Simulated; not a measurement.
# BSiH5+ (quartet): inputs that go wrong

2 inputs are run for BSiH5+ (quartet) as typed; the log has to tell whether the result can be used and what must change.

Computed with an electronic-structure code, Gaussian basis. Level: the settings change from run to run.

23 further runs of the same task are left out: 10 that didn't finish, 13 set aside as unsound or not needed. Runs told in other sessions of the task aren't counted.

**1. What is computed**

The geometry is a PBE0/def2-TZVP stationary point (not a proven minimum) of the parent state, kept for this charge and spin.

7 atoms, charge 1, spin multiplicity 4.

Atoms are counted from 1 here; the program's logs count them from 0.

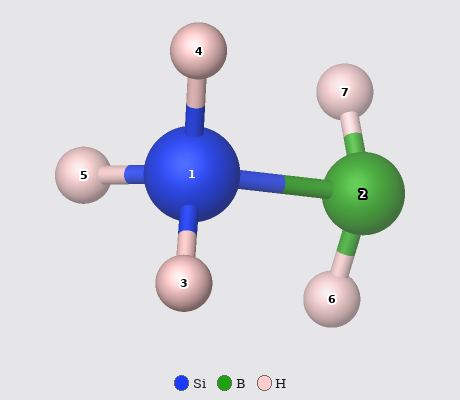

The geometry (silicon blue, boron green, hydrogen pink); atoms are numbered from 1 in the order of the file.

Geometry (Å):

```xyz
7

Si   -0.0183    0.0000    0.5801
B     0.1280    0.0000   -1.5103
H     0.6619   -1.2307    1.0551
H     0.6619    1.2307    1.0551
H    -1.4460    0.0000    0.9891
H    -0.3709   -1.0966   -1.5314
H    -0.3709    1.0966   -1.5314
```

**2. Input 1**

in.yaml

```yaml
crystal:
  periodic: [false, false, false]
  atoms:
    - {symbol: Si, position_ang: [-0.018261, 0.000000, 0.580059]}
    - {symbol: B, position_ang: [0.127982, -0.000001, -1.510314]}
    - {symbol: H, position_ang: [0.661937, -1.230696, 1.055108]}
    - {symbol: H, position_ang: [0.661938, 1.230696, 1.055107]}
    - {symbol: H, position_ang: [-1.445963, 0.000001, 0.989065]}
    - {symbol: H, position_ang: [-0.370895, -1.096559, -1.531404]}
    - {symbol: H, position_ang: [-0.370894, 1.096559, -1.531405]}
basis:
  gaussian: {orbitals: "6-31G*"}
total_charge: 1
magnetization: {spin_polarized: false, initial_magnetization: 3}
hamiltonian: {xc: {name: r2SCAN}}
correlation: {method: ccsd(t), electrons: outside_noble_gas}
scf: {lower_state_search: off}
```

Run with:

```sh
$ dft run in.yaml --threads 1 --pin off --events-out ev --progress --plain --max-ram 2393MiB
```

The log of the run:

```text
Error: YAML parse error: error: line 16 column 23: unknown variant `ccsd(t)`, expected one of mp2, rpa, ccsd, ccsd_t, bccd, bccd_t, ccsdt, ccsdt_q, ccsdt_q_b, ccsdtq, fci, sc_nevpt2, fic_nevpt4_sd, fic_mrcisd_q, fic_mrcisd_q_relaxed
  --> <input>:16:23
   |
14 | magnetization: {spin_polarized: false, initial_magnetization: 3}
15 | hamiltonian: {xc: {name: r2SCAN}}
16 | correlation: {method: ccsd(t), electrons: outside_noble_gas}
   |                       ^ unknown variant `ccsd(t)`, expected one of mp2, rpa, ccsd, ccsd_t, bccd, bccd_t, ccsdt, ccsdt_q, ccsdt_q_b, ccsdtq, fci, sc_nevpt2, fic_nevpt4_sd, fic_mrcisd_q, fic_mrcisd_q_relaxed
17 | scf: {lower_state_search: off}
   |
```

Run time: 0.03 s. Hardware: 1 thread of Arm Neoverse V1, shared host.

What is wrong: The run was refused. The method's name isn't one that the program knows. Fix: name one from the list in the message.

**3. Input 2**

in.yaml

```yaml
crystal:
  periodic: [false, false, false]
  atoms:
    - {symbol: Si, position_ang: [-0.018261, 0.000000, 0.580059]}
    - {symbol: B, position_ang: [0.127982, -0.000001, -1.510314]}
    - {symbol: H, position_ang: [0.661937, -1.230696, 1.055108]}
    - {symbol: H, position_ang: [0.661938, 1.230696, 1.055107]}
    - {symbol: H, position_ang: [-1.445963, 0.000001, 0.989065]}
    - {symbol: H, position_ang: [-0.370895, -1.096559, -1.531404]}
    - {symbol: H, position_ang: [-0.370894, 1.096559, -1.531405]}
basis:
  gaussian: {orbitals: cc-pVDZ}
total_charge: 1
magnetization: {spin_polarized: false, initial_magnetization: 3}
correlation: {active_space: {window: {electrons: 5, orbitals: 5}, places: [1, 2]}}
accuracy: high
```

Launched as before.

The log of the run:

```text
Error: invalid value for `correlation.active_space`: name one of window, places and ras
```

It took 0.03 s on 1 thread of Arm Neoverse V1, shared host.

What is wrong: The run was refused. The active space is defined twice. Cure: keep one definition.

**4. How the runs ended**

```
input                level    ended                                               cause    time
    1     'ccsd(t)'/6-31G*  refused  the method's name isn't one that the program knows  0.03 s
    2  CASSCF(5,5)/cc-pVDZ  refused                   the active space is defined twice  0.03 s
```

2 refused.
